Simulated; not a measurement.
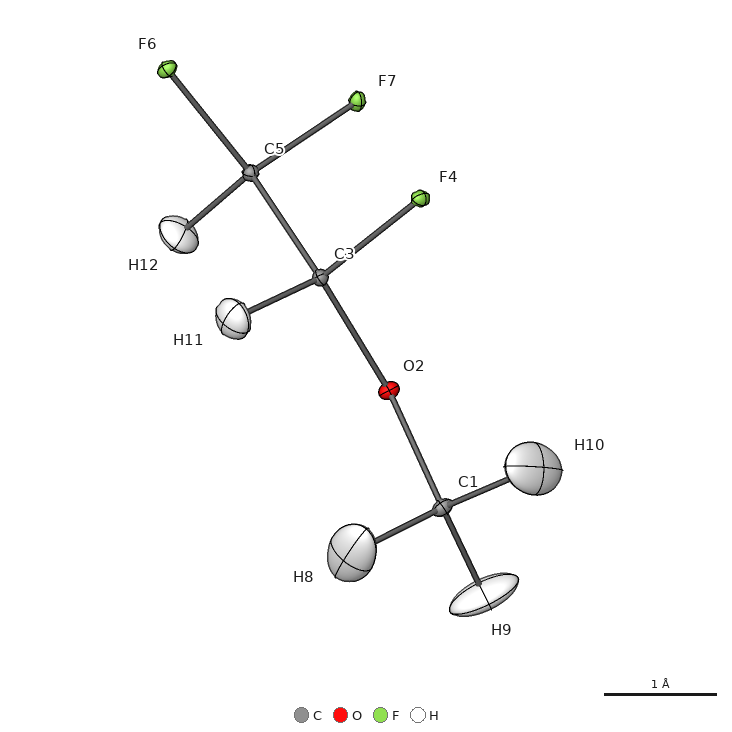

Displacement ellipsoids at the 50 % level, from the internal vibrations of the free molecule (harmonic, no overall translation or rotation; no half-axis is drawn under 0.075 Å). Vibrations computed with RKS PBE0-D4/def2-TZVP. Temperature: 0 K (zero-point motion alone).

List U_eq and the three principal root-mean-square amplitudes for each kind of atom.

```csv
atom,U_eq (Å²),rms amplitudes (Å)
C1,0.0029,"0.042, 0.050, 0.066"
O2,0.0022,"0.036, 0.038, 0.062"
C3,0.0017,"0.035, 0.043, 0.046"
F4,0.0026,"0.041, 0.049, 0.061"
C5,0.0014,"0.035, 0.038, 0.038"
F6,0.0022,"0.030, 0.045, 0.061"
F7,0.0025,"0.030, 0.051, 0.063"
H8,0.0279,"0.089, 0.145, 0.234"
H9,0.0243,"0.084, 0.135, 0.219"
H10,0.0274,"0.084, 0.152, 0.228"
H11,0.0125,"0.084, 0.123, 0.125"
H12,0.0127,"0.079, 0.123, 0.129"
```

Run time: a run of the PBE0-D4/def2-TZVP vibrational analysis behind this (12 atoms in its input) took 2.2 min of wall time on 8 threads of Arm Neoverse V2. The host was shared, so the time is rough. The program was a development build.
